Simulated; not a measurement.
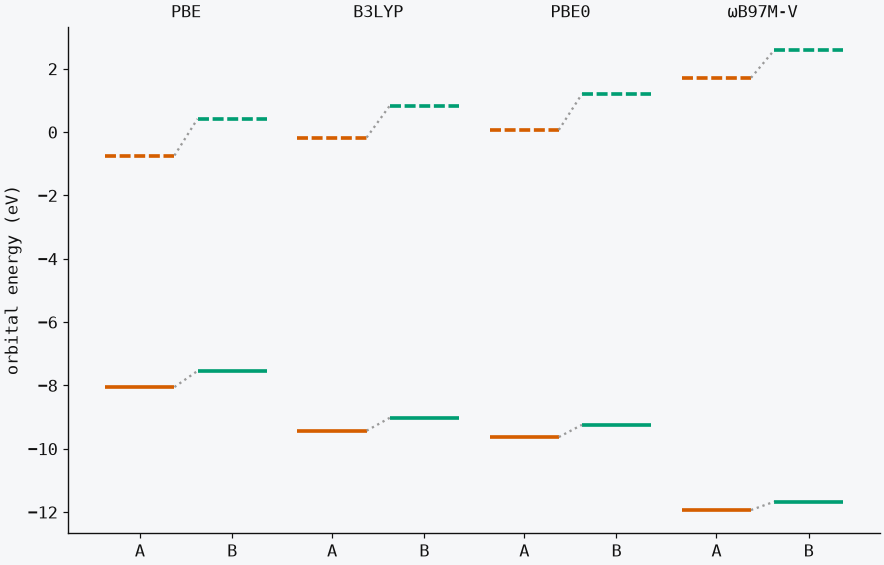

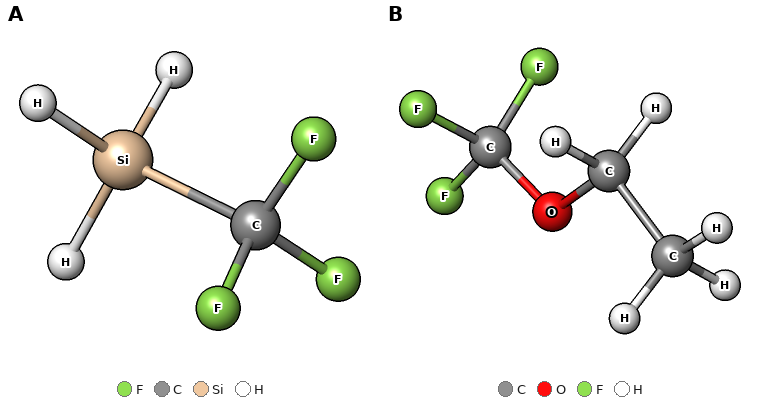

One change: A, CH₃F₃Si (SMILES FC(F)(F)[SiH3]), becomes B, C₃H₅F₃O (SMILES CCOC(F)(F)F). SiH₃ on C is replaced by C₂H₅O (bound through O). HOMO (solid) and LUMO (dashed) computed in def2-TZVPP at PBE0-D4/def2-TZVP geometries, both minima by their frequencies, gas phase. Empty levels above zero depend strongly on the basis.

What does the change do to HOMO and LUMO?

Answer. PBE: the HOMO rises by 0.51 eV, the LUMO rises by 1.16 eV, and the separation goes from 7.31 to 7.96 eV. B3LYP: the HOMO rises by 0.41 eV, the LUMO rises by 1.00 eV, and the separation goes from 9.26 to 9.86 eV. PBE0: the HOMO rises by 0.39 eV, the LUMO rises by 1.13 eV, and the separation goes from 9.70 to 10.45 eV. ωB97M-V: the HOMO rises by 0.26 eV, the LUMO rises by 0.87 eV, and the separation goes from 13.65 to 14.26 eV.

Do the functionals agree on the effect?

Answer. They agree on the direction for both levels; the HOMO shift lies between 0.26 and 0.51 eV and the LUMO shift between 0.87 and 1.16 eV, while the separations themselves differ by up to 6.3 eV between functionals.

Caveats: one conformer of each flexible molecule.
